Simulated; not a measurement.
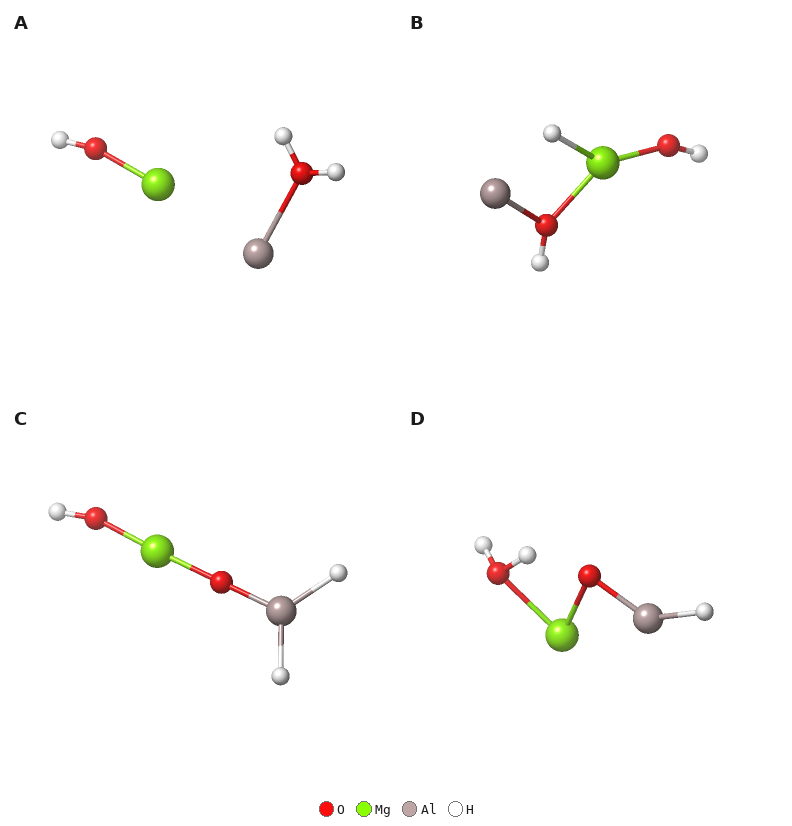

4 stationary structures of one formula. Geometries: PBE0-D4/def2-TZVP. Electronic energies: B3LYP-D4/def2-TZVPP, without zero-point energy. No frequency run is at hand to confirm each as a minimum. Each is one conformer, not always the lowest.

Which structure is the most stable?

C is lowest; B lies 15.9 kcal/mol above it (Cs), D lies 50.4 kcal/mol above it (C1), A lies 75.9 kcal/mol above it.

Run times: 4 timed runs behind this (B3LYP-D4/def2-TZVPP; inputs of 7 atoms) took 2.6 to 3.2 s of wall time each, on 2 threads of Arm Neoverse V1. The hosts were shared, so the times are rough. The program was a development build.
